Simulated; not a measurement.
# HF: geometry relaxation

HF, computed with RKS PBE-D4/def2-SVPD.

Figures and captions count atoms from 1; the log counts them from 0 in places.

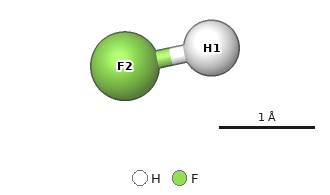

Figure 1. The structure as given in the input (ball-and-stick view, seen at an oblique angle; atoms are numbered from 1 in the order of the input). Bond lengths as drawn: F–H 0.93 Å.

## Key numbers

```tsv
quantity	value
outcome	converged
total energy	−2728.7503 eV
mean-field energy	−2728.7484 eV
largest force (length of the vector)	0.001 eV/Å
hardware	1 thread of Intel Xeon @ 2.50GHz (Skylake/Cascade Lake), 189 GiB of memory available, shared host
wall time	0.52 s
peak memory	0.08 GiB
```

## Notes

The input already met the tolerances, so nothing moved. 

## The input
```yaml
crystal:
  periodic: [false, false, false]
  atoms:
    - { symbol: H, position_ang: [0.0, 0.0, 0.038757] }
    - { symbol: F, position_ang: [0.0, 0.0, 0.971243] }
basis:
  gaussian: { orbitals: def2-SVPD }
hamiltonian:
  xc: pbe
  dispersion: d4
output:
  forces: true
relax:
  f_tol: 0.003
  max_steps: 120
```

Launched with:
```bash
dft run input.yaml --threads 1 --pin off --max-ram 2560MiB --backend cpu --events-out ev --progress --plain --runs-dir out
```

## Output
```
The last accepted step is kept in [file] (removed where the run ends without a failure and the disk answers)
Engine: dft, x86_64-unknown-linux-gnu
Functional definition: PBE
  parameter kappa = 0.804
  parameter beta = 0.06672455060314922
  exchange = pbe_x(kappa = kappa, mu = beta*pi^2/3)
  correlation = pbe_c(beta = beta)
249 factors; their error is unknown
mean field evaluation 1: about -2727.1225 eV, gradient 3.3e1 eV
mean field evaluation 2: about -2721.2583 eV, gradient 7.1e1 eV
mean field evaluation 4: about -2728.7582 eV, gradient 3.0e-1 eV
mean field evaluation 8: about -2728.7484 eV, gradient 8.7e-4 eV
mean field -2728.74836113 eV, -100.2796526594 hartree, gradient 5.5e-5 eV, S^2 0.000000; 0 other end points of the search recorded, 0 dependent functions left out
the calculation of the forces begins
reference -2728.74838799 eV, -100.2796536466 hartree; 5, 5 occupied and 26, 26 virtual orbitals, 249 factors
relax step   1: F+E_penalty+E_count = -2728.75026010 eV  Δ(F+E_penalty+E_count) = +0.000e0 eV  max|allowed force component| = 6.957e-4 eV/Å  Δτ_max = 0.0000 Å  (20 SCF iters, accepted)
Total energy: -2728.75028696 eV, -100.2797234325 hartree
Atom 0 at     0.000000     0.000000     0.038757 Å, force     0.000000    -0.000000     0.000696 eV/Å
Atom 1 at     0.000000     0.000000     0.971243 Å, force    -0.000000     0.000000    -0.000696 eV/Å
Dipole moment:     0.000000     0.000000    -0.373225 e Å
```
